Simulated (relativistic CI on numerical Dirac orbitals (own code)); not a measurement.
Relativistic CI calculation, with input and output: Ti⁴⁺

System: Ti⁴⁺.
Method: Dirac-Coulomb-Breit CI, KLI orbitals optimised for each configuration, model QED (radiative potential, 1s self-energy scaled to tabulated hydrogen-like ionisation energies), valence Slater integrals scaled by 0.7, multiplet model of core-to-valence dipole absorption in a parametric crystal field (relativistic CI on numerical Dirac orbitals, in-house).

### Input file
```
atom Ti  Z=22  charge=4  electrons=18
nucleus A=48  rms_radius_fm=3.5921
hamiltonian dirac-coulomb  breit=on  qed=on  c_scale=1
orbitals kli  potential=per-configuration
slater_scale 0.7
correlation none
mixing on
configurations
  [Ne] 3s2 3p6
  [He] 2s2 2p5 3s2 3p6 3d
end
absorption L2,3 T=300 lorentz=0.4 gauss=0.3
crystal_field Oh 10Dq=21100
```

Launched within a batch (the task file carries these settings):
```bash
python <driver script> task.json out
```

The program writes its results to a structured record and prints no log; tables and figures of this report are taken from that record.

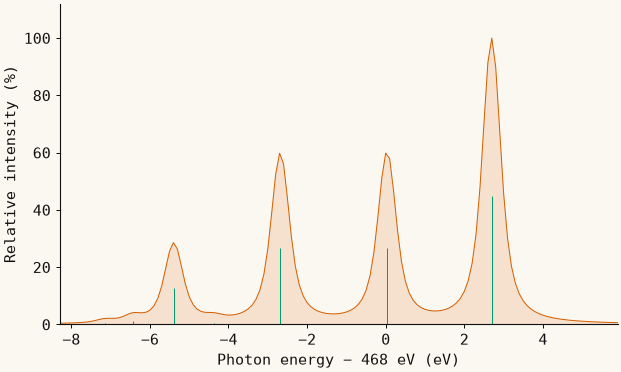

L₂,₃ X-ray absorption of Ti⁴⁺, [Ar], in a field of Oh symmetry with 10Dq = 21,100 cm⁻¹. Sticks are the strongest transitions, on a scale of their own. Multiplet model: relativistic Dirac–Coulomb–Breit theory, one configuration a step, Slater integrals scaled by 0.7, 300 K, Voigt broadening (Lorentzian 0.4 eV, Gaussian 0.3 eV full widths), computed with a radial Dirac CI code. The main maxima lie at 462.6 eV (29), 465.3 eV (60), 468.0 eV (60) and 470.7 eV (100), heights in % of the largest; the centroid is at 467.7 eV. The lower edge holds 0.37 of the intensity (branching ratio, edges parted at 467 eV), and the core spin-orbit splitting of the orbitals is 6.05 eV. The ground state has S = 0.00.

### Key numbers

- outcome: converged
- hardware: 1 CPU thread, shared host

### Notes

Limits: free-ion energies, so absolute edge positions are off by a few eV from solids.
